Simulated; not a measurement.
# OH on Al(100), bridge start, 2x2 cell: photoemission fingerprints, part 2 of 5

Wanted: core-level shifts and unfolded surface bands for OH on Al(100), bridge start, 2x2 cell.

DFT, PBE, plane-wave PAW, default files, scalar-relativistic.

So far, work function, upper face (eV): step 2 (the clean face) 4.27.

## (3) Relaxing the atoms

System of this step: Al20HO. The cell holds 22 atoms: 1 H, 1 O and 20 Al. Its edges and angles: a = 5.713 Å, b = 5.713 Å, c = 25.330 Å, α = 90.0°, β = 90.0°, γ = 90.0°. It derives from Al. How the cell was made: adsorbate; added: OH; site: bridge; coverage 0.25 monolayer; cell: 2x2; on one face. Regions: ad, 2 atoms (1 H and 1 O); L1, 4 atoms (4 Al); L2, 4 atoms (4 Al); L3, 4 atoms (4 Al); rest, 8 atoms (8 Al). Vacuum lies along c.

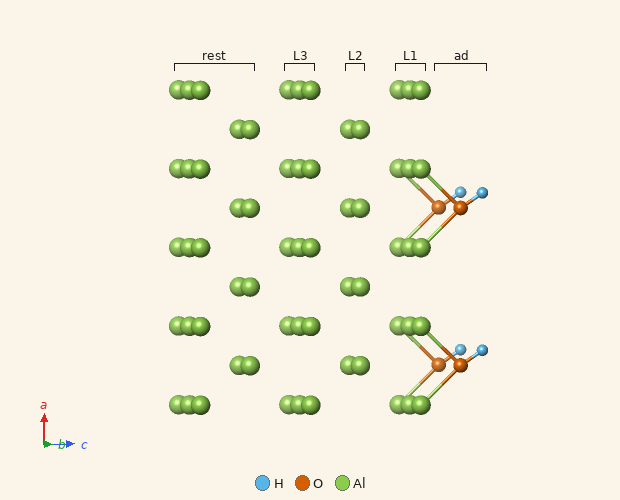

The cell of this step (hydrogen blue, oxygen orange, aluminium green). Bonds to atoms that aren't drawn are left out. 2×1×1 cells are drawn. Some periodic images of atoms are drawn too.

Levels and vacuum steps follow bond lengths, so the atoms are relaxed first. 12 atoms are held to stand for the bulk. A dipole correction cancels the field between unlike faces.

Contents of input.yaml:

```yaml
crystal:
  lattice:
    - [5.713422792, 0.0, 0.0]
    - [0.0, 5.713422792, 0.0]
    - [0.0, 0.0, 25.33]
  atoms:
    - { symbol: H, position: [0.348598475, 0.0, 0.703908409] }
    - { symbol: O, position: [0.252234649, 0.0, 0.672325306] }
    - { symbol: Al, position: [0.0, 0.0, 0.615080932] }
    - { symbol: Al, position: [0.5, 0.0, 0.615080932] }
    - { symbol: Al, position: [0.0, 0.5, 0.615080932] }
    - { symbol: Al, position: [0.5, 0.5, 0.615080932] }
    - { symbol: Al, position: [0.25, 0.25, 0.535333597] }
    - { symbol: Al, position: [0.75, 0.25, 0.535333597] }
    - { symbol: Al, position: [0.25, 0.75, 0.535333597] }
    - { symbol: Al, position: [0.75, 0.75, 0.535333597] }
    - { symbol: Al, position: [0.0, 0.0, 0.455586261] }
    - { symbol: Al, position: [0.5, 0.0, 0.455586261] }
    - { symbol: Al, position: [0.0, 0.5, 0.455586261] }
    - { symbol: Al, position: [0.5, 0.5, 0.455586261] }
    - { symbol: Al, position: [0.25, 0.25, 0.375838926] }
    - { symbol: Al, position: [0.75, 0.25, 0.375838926] }
    - { symbol: Al, position: [0.25, 0.75, 0.375838926] }
    - { symbol: Al, position: [0.75, 0.75, 0.375838926] }
    - { symbol: Al, position: [0.0, 0.0, 0.296091591] }
    - { symbol: Al, position: [0.5, 0.0, 0.296091591] }
    - { symbol: Al, position: [0.0, 0.5, 0.296091591] }
    - { symbol: Al, position: [0.5, 0.5, 0.296091591] }
kpoints:
  mp_grid: { grid: [6, 6, 1] }
scf:
  occupations: { method: fermi_dirac, width: 0.05 }
  n_extra_bands: 17
hamiltonian:
  xc: pbe
  pseudopotentials: { kind: paw }
output:
  forces: true
  write_potential: true
  volumetric_format: []
efield:
  axis: 3
  dipole_correction: true
relax:
  f_tol: 0.03
  max_steps: 45
  constraints: [{ sites: [10, 11, 12, 13, 14, 15, 16, 17, 18, 19, 20, 21] }]
```

Command:

```
$ dft run input.yaml --threads 4 --pin off --max-ram 12288MiB --backend cpu --events-out ev --progress --plain --runs-dir out
```

Numbers of over 12 decimals in the logs are rounded to 6 here.

Log:

```text
[...]
Crystal: 22 atoms, lattice volume = 826.852 Å³
Basis set: ecut = 420 eV, 16241 PW (Γ), exchange–correlation on 80×80×360 points (8 copies of the dense FFT grid, shifted against one another)
Bands: 51, of which v1, the nominal top of the filled ones, is band 34 counted from 1 (33 counted from 0)
Symmetry: 2 space group operations
[...]
k-points: 16 of 36 (time reversal used)
[...]
SCF iter   1: F=—  HF=-11330.048432 eV  |F-HF|=—  |Δ(HF+E_count)|=         —  Δρ=1.85e-3  dr2=6.50e-1  ethr=1.77e-3  p=0.032 e·Å  D=6.98e-3 V/Å  ΔV_dip=-0.18 eV  dr2_dipole=3.85e-1  V_vac-E_F(+/−)=3.99/4.17 eV  ⟨swp⟩=9.5  Hψ=5010  notcnv=0  defer=22
[...]
SCF iter   6: F=-11330.018836 eV  HF=-11330.018838 eV  |F-HF|=1.27e-6  |Δ(HF+E_count)|=   1.77e-6  Δρ=6.93e-6  dr2=1.71e-6  ethr=2.94e-8  p=0.139 e·Å  D=3.05e-2 V/Å  ΔV_dip=-0.77 eV  dr2_dipole=5.51e-7  V_vac-E_F(+/−)=3.55/4.32 eV  ⟨swp⟩=11.6  Hψ=7038  notcnv=0
SCF 1 converged in 6 iterations: F = -11330.018836 eV  dr2 = 1.71e-6
[...]
relax step   1: F+E_penalty+E_count = -11330.01883645 eV  Δ(F+E_penalty+E_count) = +0.000e0 eV  max|allowed force component| = 1.526e0 eV/Å  Δτ_max = 0.0000 Å  (6 SCF iters, dr2 threshold 2.25e-5 eV, accepted)
[...]
SCF iter   4: F=-11330.192693 eV  HF=-11330.192724 eV  |F-HF|=3.02e-5  |Δ(HF+E_count)|=   7.38e-5  Δρ=3.64e-5  dr2=3.78e-5  ethr=1.49e-7  p=0.172 e·Å  D=3.76e-2 V/Å  ΔV_dip=-0.95 eV  dr2_dipole=1.29e-5  V_vac-E_F(+/−)=3.38/4.33 eV  ⟨swp⟩=12.7  Hψ=7959  notcnv=0
SCF 2 converged in 4 iterations: F = -11330.192693 eV  dr2 = 3.78e-5
relax step   2: F+E_penalty+E_count = -11330.19269349 eV  Δ(F+E_penalty+E_count) = -1.739e-1 eV  max|allowed force component| = 9.925e-1 eV/Å  Δτ_max = 0.1041 Å  (4 SCF iters, dr2 threshold 1.00e-4 eV, accepted)
SCF iter   1: F=—  HF=-11330.445627 eV  |F-HF|=—  |Δ(HF+E_count)|=         —  Δρ=6.74e-3  dr2=3.92e-1  ethr=2.42e-3  p=0.172 e·Å  D=3.76e-2 V/Å  ΔV_dip=-0.95 eV  dr2_dipole=9.49e-2  V_vac-E_F(+/−)=3.36/4.31 eV  ⟨swp⟩=4.5  Hψ=2521  notcnv=0  defer=38
[...]
SCF iter   6: F=-11330.347102 eV  HF=-11330.347103 eV  |F-HF|=9.13e-7  |Δ(HF+E_count)|=   7.33e-6  Δρ=1.41e-5  dr2=2.33e-6  ethr=9.19e-8  p=0.247 e·Å  D=5.41e-2 V/Å  ΔV_dip=-1.37 eV  dr2_dipole=4.77e-7  V_vac-E_F(+/−)=2.96/4.33 eV  ⟨swp⟩=14.3  Hψ=7955  notcnv=0
SCF 3 converged in 6 iterations: F = -11330.347102 eV  dr2 = 2.33e-6
[...]
relax step   3: F+E_penalty+E_count = -11330.34710159 eV  Δ(F+E_penalty+E_count) = -1.544e-1 eV  max|allowed force component| = 2.471e0 eV/Å  Δτ_max = 0.1948 Å  (6 SCF iters, dr2 threshold 6.16e-5 eV, accepted)
[...]
relax step   4: F+E_penalty+E_count = -11330.44980082 eV  Δ(F+E_penalty+E_count) = -1.027e-1 eV  max|allowed force component| = 1.977e-1 eV/Å  Δτ_max = 0.1975 Å  (5 SCF iters, dr2 threshold 1.00e-4 eV, accepted)
[...]
relax step   5: F+E_penalty+E_count = -11330.45106587 eV  Δ(F+E_penalty+E_count) = -1.265e-3 eV  max|allowed force component| = 9.283e-2 eV/Å  Δτ_max = 0.0612 Å  (5 SCF iters, dr2 threshold 2.44e-6 eV, accepted)
[...]
relax step   6: F+E_penalty+E_count = -11330.45418482 eV  Δ(F+E_penalty+E_count) = -3.119e-3 eV  max|allowed force component| = 3.074e-2 eV/Å  Δτ_max = 0.0439 Å  (6 SCF iters, accepted)
SCF iter   1: F=—  HF=-11330.453716 eV  |F-HF|=—  |Δ(HF+E_count)|=         —  Δρ=4.78e-4  dr2=1.08e-3  ethr=2.23e-5  p=0.239 e·Å  D=5.23e-2 V/Å  ΔV_dip=-1.32 eV  dr2_dipole=9.31e-6  V_vac-E_F(+/−)=3.01/4.33 eV  ⟨swp⟩=2.4  Hψ=1853  notcnv=0  defer=77
[...]
SCF iter   6: F=-11330.454349 eV  HF=-11330.454349 eV  |F-HF|=6.70e-9  |Δ(HF+E_count)|=   4.14e-8  Δρ=4.99e-7  dr2=1.93e-9  ethr=1.49e-10  p=0.238 e·Å  D=5.22e-2 V/Å  ΔV_dip=-1.32 eV  dr2_dipole=1.14e-10  V_vac-E_F(+/−)=3.01/4.33 eV  ⟨swp⟩=10.8  Hψ=5885  notcnv=0
SCF 7 converged in 6 iterations: F = -11330.454349 eV  dr2 = 1.93e-9
relax step   7: F+E_penalty+E_count = -11330.45434895 eV  Δ(F+E_penalty+E_count) = -1.641e-4 eV  max|allowed force component| = 1.754e-3 eV/Å  Δτ_max = 0.0160 Å  (6 SCF iters, accepted)
NSCF: frozen V_eff on 16 k-points
[...]
SCF converged after 6 iterations
Free energy (F): -11330.454349 eV
[...]
Internal energy: -11330.376386 eV  (E = F + TS)
E sigma→0 (E₀):  -11330.415368 eV
Entropy (-TS):   -0.077963 eV (-3.544 meV/atom)
Fermi energy:    1.133838 eV
Dipole field:    D = 0.052198 V/Å  (p = 0.238517 e·Å, saw-weighted, corrected)
Work function:   Φ+ = 3.0099 eV   Φ− = 4.3321 eV
[...]
--- Forces (eV/Å), atoms counted from 1 ---
  atom   1  H     -0.00146590     0.00000000    -0.00098556
  atom   2  O     -0.00175437     0.00000000     0.00020971
  atom   3  Al    -0.00056321     0.00000000    -0.00057498
  atom   4  Al    -0.00145091     0.00000000    -0.00005005
  atom   5  Al     0.00011628     0.00000000    -0.00047622
  atom   6  Al    -0.00023778     0.00000000     0.00043472
  atom   7  Al    -0.00014678    -0.00041020     0.00034466
  atom   8  Al    -0.00050556    -0.00024960     0.00058309
  atom   9  Al    -0.00014678     0.00041020     0.00034466
  atom  10  Al    -0.00050556     0.00024960     0.00058309
  atom  11  Al     0.12720444     0.00000000    -0.07683386
  atom  12  Al    -0.12276563     0.00000000    -0.07510939
  atom  13  Al     0.04821478     0.00000000     0.05125073
  atom  14  Al    -0.04323184     0.00000000     0.05422878
  atom  15  Al     0.00021586    -0.05605495     0.14198891
  atom  16  Al    -0.00053605    -0.03416791     0.16685264
  atom  17  Al     0.00021586     0.05605495     0.14198891
  atom  18  Al    -0.00053605     0.03416791     0.16685264
  atom  19  Al     0.00559767     0.00000000    -0.12125195
  atom  20  Al    -0.00702467     0.00000000    -0.12170507
  atom  21  Al    -0.02811799     0.00000000    -0.16479782
  atom  22  Al     0.02739529     0.00000000    -0.16389512
  max |Σ_I F_I| component: 2.89e-5 eV/Å
--- Band table (eV; the first three rows and the last of 16) ---
  k-point 0: bands = [... 30 lower, -0.0928, -0.0192, 0.6771, 0.7980, 0.8993, 1.1059, 1.3714, 1.4673, ... 13 higher]
  k-point 1: bands = [... 30 lower, 0.1474, 0.5656, 0.7837, 0.9386, 1.0118, 1.5298, 1.6360, 1.9180, ... 13 higher]
  k-point 2: bands = [... 30 lower, 0.1134, 0.6464, 0.9113, 0.9174, 1.4927, 1.9192, 2.2667, 2.4581, ... 13 higher]
  k-point 15: bands = [... 30 lower, 1.3439, 1.4657, 1.4828, 1.5585, 1.5728, 2.0252, 2.1089, 2.1328, ... 13 higher]
--- Relaxed structure (7 steps of the walk, 7 accepted, 0 SCFs on fresh bases) ---
  F+E_penalty+E_count = -11330.45434895 eV   max|allowed force component| = 1.754e-3 eV/Å
  atoms:
    - { symbol: H, position: [0.252572, 0.0, 0.704835] }
    - { symbol: O, position: [0.252204, 0.0, 0.666506] }
    - { symbol: Al, position: [-0.011685, 0.0, 0.620618] }
    - { symbol: Al, position: [0.515454, 0.0, 0.620514] }
    - { symbol: Al, position: [-0.00441925, 0.500000, 0.613662] }
    - { symbol: Al, position: [0.505300, 0.500000, 0.613587] }
    - { symbol: Al, position: [0.250326, 0.243278, 0.536916] }
    - { symbol: Al, position: [0.750348, 0.249170, 0.533943] }
    - { symbol: Al, position: [0.250326, 0.756722, 0.536916] }
    - { symbol: Al, position: [0.750348, 0.750830, 0.533943] }
    - { symbol: Al, position: [0.0, 0.0, 0.455586] }
    - { symbol: Al, position: [0.500000, 0.0, 0.455586] }
    - { symbol: Al, position: [0.0, 0.500000, 0.455586] }
    - { symbol: Al, position: [0.500000, 0.500000, 0.455586] }
    - { symbol: Al, position: [0.250000, 0.250000, 0.375838926] }
    - { symbol: Al, position: [0.75, 0.250000, 0.375838926] }
    - { symbol: Al, position: [0.250000, 0.75, 0.375838926] }
    - { symbol: Al, position: [0.75, 0.75, 0.375838926] }
    - { symbol: Al, position: [0.0, 0.0, 0.296091591] }
    - { symbol: Al, position: [0.500000, 0.0, 0.296091591] }
    - { symbol: Al, position: [0.0, 0.500000, 0.296091591] }
    - { symbol: Al, position: [0.500000, 0.500000, 0.296091591] }
```

Run time: 46 s. Hardware: 4 threads of Intel Xeon 6975P-C (Granite Rapids), shared host; peak memory 1.5 GiB.

This run has no spin polarisation although its electron count is odd.

Step by step:

```csv
step,energy less that of the first step (eV),largest force component (eV/Å)
1,0.0000,1.5260
2,-0.1739,0.9925
3,-0.3283,2.4705
4,-0.4310,0.1977
5,-0.4322,0.0928
6,-0.4353,0.0307
7,-0.4355,0.0018
```

The run keeps the 2 symmetry operations that it works with, so distortions that break them were not tested.

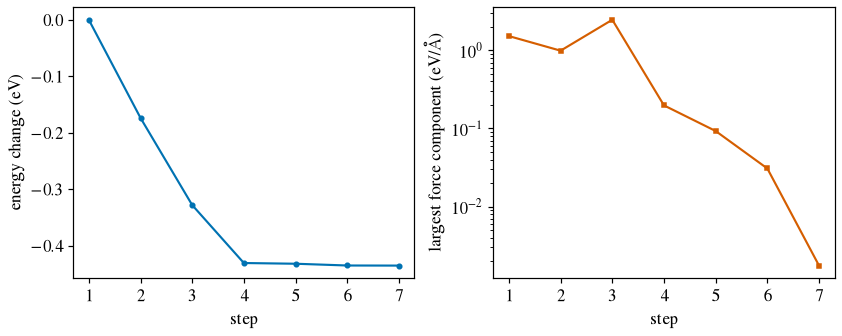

Energy and largest force along the relaxation.

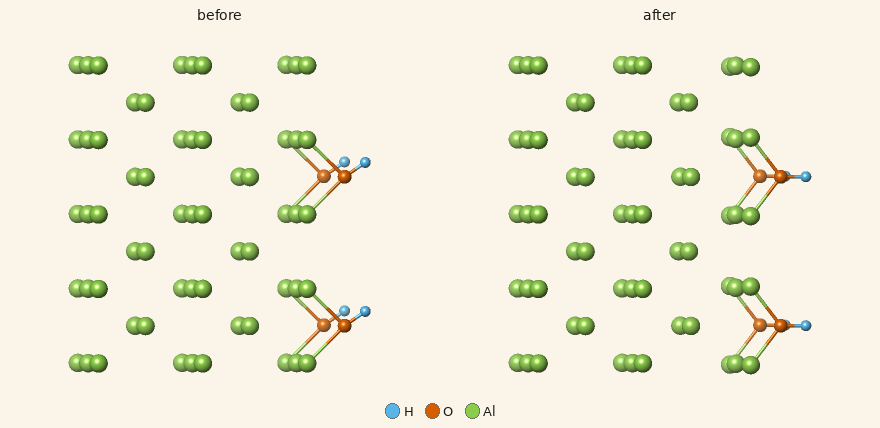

Before and after, at one scale. Bonds to atoms that aren't drawn are left out.

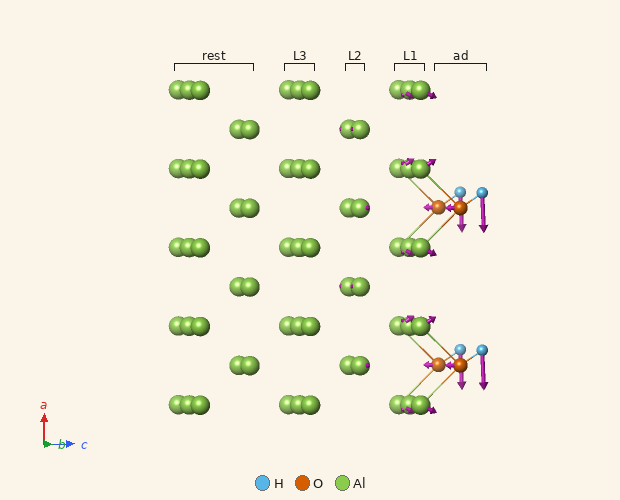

Displacements in the relaxation, exaggerated; the longest in the cell stands for 0.55 Å. Bonds to atoms that aren't drawn are left out. 2×1×1 cells are drawn. Some periodic images of atoms are drawn too.

The atoms that moved most (Å):

```
atom      dx      dy      dz  length
  H1  -0.549   0.000   0.023   0.549
 Al4   0.088   0.000   0.138   0.164
 Al3  -0.067   0.000   0.140   0.155
  O2   0.000   0.000  -0.147   0.147
 Al9   0.002   0.038   0.040   0.056
 Al7   0.002  -0.038   0.040   0.056
 Al6   0.030   0.000  -0.038   0.048
 Al5  -0.025   0.000  -0.036   0.044
```

Numbers from this step:

```
free energy               : -11330.4543 eV
energy at zero smearing   : -11330.4154 eV
smearing term TS          : 0.07796 eV
Fermi energy              : 1.134 eV
symmetry operations       : 2
work function, upper face : 3.01 eV
work function, lower face : 4.332 eV
```

The relaxation ends 20 meV an atom lower, with a largest force component of 0.0018 eV/Å on the free atoms. Between step 2 and this run (22 atoms) the value for the work function, upper face moves from 4.27 eV to 3.01 eV (-30 %).

(Continued in part 3 of 5.)

[Logs are printed without paths, hosts, clocks, repeated set-up lines and the standing remarks that a program may print on its own settings, such as how far it seeks lower states.]

[Hosts, paths, dates, database ids (printed as entryN), source tags and the programs' standing remarks are cut or masked in the printed files.]

[Maps of the electrostatic potential energy from the program leave out the sawtooth potential of an applied field or a dipole correction, so their vacuum need not be flat; work functions include it.]
